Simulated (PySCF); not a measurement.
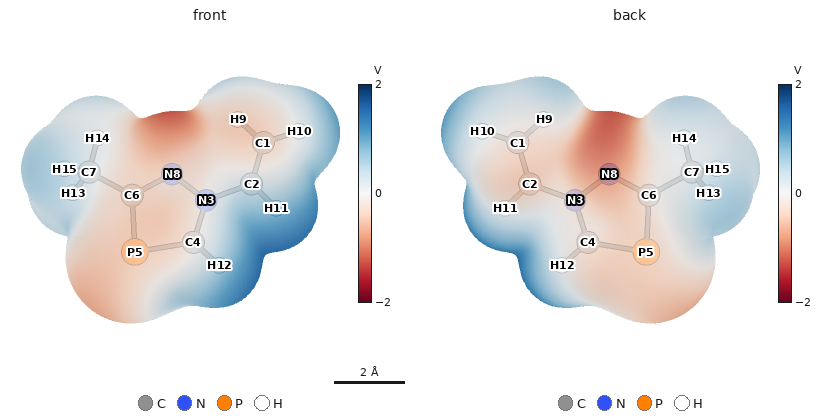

Figure. C₅H₇N₂P (SMILES C=Cn1cpc(C)n1). The electrostatic potential painted on the density surface at 0.002 e/bohr³, seen from the front and from behind; the colour scale runs from red (negative) to blue (positive).

Geometry: GFN2-xTB.

The calculation used PySCF 2.14.0, PBE0/pcSseg-1, SCF density, gas phase, non-relativistic.

```yaml
atoms:
  - { symbol: C, position_ang: [-2.3325, 0.9907, 0.9279] }
  - { symbol: C, position_ang: [-2.0457, 0.2483, -0.1317] }
  - { symbol: N, position_ang: [-0.7599, -0.1688, -0.4465] }
  - { symbol: C, position_ang: [-0.4462, -0.9271, -1.5229] }
  - { symbol: P, position_ang: [1.2303, -1.2689, -1.6288] }
  - { symbol: C, position_ang: [1.3848, -0.3108, -0.1317] }
  - { symbol: C, position_ang: [2.6629, -0.0473, 0.5855] }
  - { symbol: N, position_ang: [0.2652, 0.1721, 0.3262] }
  - { symbol: H, position_ang: [-1.5568, 1.3059, 1.6023] }
  - { symbol: H, position_ang: [-3.3411, 1.2937, 1.1369] }
  - { symbol: H, position_ang: [-2.7945, -0.0897, -0.8341] }
  - { symbol: H, position_ang: [-1.2279, -1.2398, -2.1921] }
  - { symbol: H, position_ang: [3.1241, -0.9856, 0.8915] }
  - { symbol: H, position_ang: [2.4704, 0.5633, 1.4640] }
  - { symbol: H, position_ang: [3.3625, 0.4718, -0.0686] }
```

Which sites attract a positive test charge, and which a negative one?

Answer. A positive charge is drawn to the negative regions and a negative charge to the positive ones. The most negative region (about −1.2 V) lies over N8, the most positive (about +1.5 V) over H11 and H12. N8 is a likely acceptor of a hydrogen bond.

What dipole moment does the calculation give?

Answer. Its dipole moment is 1.50 D.

The PBE0/pcSseg-1 NMR shielding run behind this (15 atoms in its input) took 27 s on one thread of Arm Neoverse V2, with a peak memory of 0.73 GiB. The host was shared with other jobs, which can slow a run.
